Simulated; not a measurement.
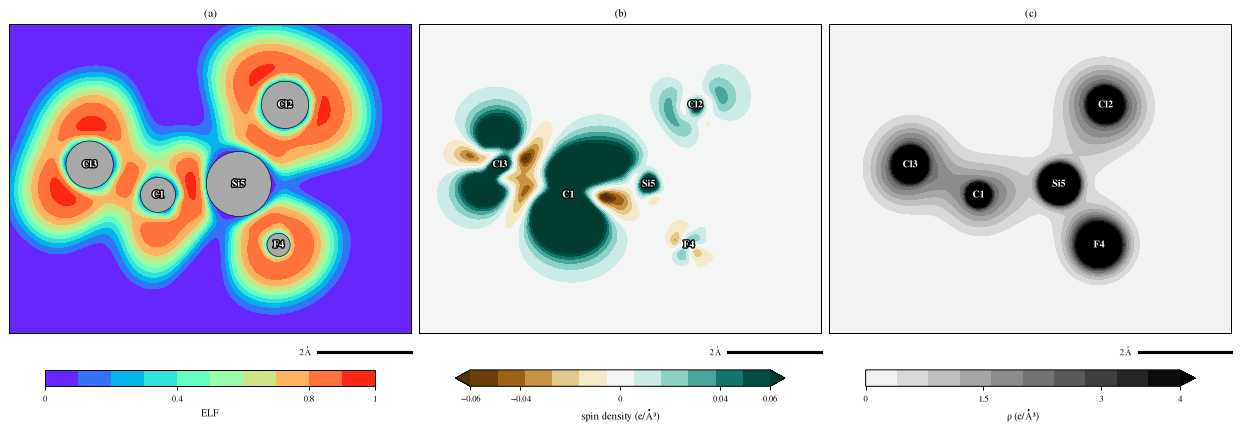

Figure. CCl2FSi (charge +1, triplet). (a) electron localisation function; (b) spin density (α minus β); (c) total electron density on the molecular plane. Grey discs cover the atomic cores in the ELF map.

Geometry: B3LYP/6-31G*.

Level of theory: isolated molecule in a Gaussian basis; Kohn-Sham density functional theory, functional PBE0.

```yaml
atoms:
  - { symbol: C, position_ang: [0.0820, 0.5936, -0.8415] }
  - { symbol: Cl, position_ang: [-1.7255, 0.8202, 1.9701] }
  - { symbol: Cl, position_ang: [0.0377, 1.7633, -1.9460] }
  - { symbol: F, position_ang: [0.1168, -1.4130, 1.1230] }
  - { symbol: Si, position_ang: [-0.4685, -0.0221, 0.7051] }
```

> Describe what can be read from this map.

- The section cuts through C, Cl, F and Si sites.
- Si–F (1.57 Å): ρ at the midpoint is about 1.3 e/Å³; the ELF peaks at about 0.85 in the valence shell of F, 0.6 Å from its nucleus, and is about 0.55 at the midpoint.
- C–Cl (1.61 Å): the density is about 1.8 e/Å³ at the midpoint; the ELF peaks at about 0.85 between the atoms: a covalent bond.
- C–Si (1.75 Å): ρ at the midpoint is about 1.1 e/Å³; the ELF peaks at about 0.90 between the atoms, as expected for a covalent bond.
- Si–Cl (1.97 Å): ρ is about 1.1 e/Å³ halfway; the ELF peaks at about 0.85 between the atoms: a polar covalent bond.
- The ELF also peaks beside F4, Cl3 and Cl2, away from the bonds: non-bonding electrons, paired or unpaired.
- The unpaired spin (2 electrons) lies mostly on C1 (about 1.1), Cl3 (about 0.4) and Si5 (about 0.4), in electrons by Hirshfeld's partition.

The run behind this (5 atoms in its input) took 21 s of wall time on one thread of Intel Xeon Platinum 8259CL (Skylake/Cascade Lake). Launch command: `dft run input.yaml --threads 1 --pin off --max-ram 2610MiB --events-out events.jsonl --progress --plain --runs-dir runs`. The host was shared, so the time is rough. The program was a development build.
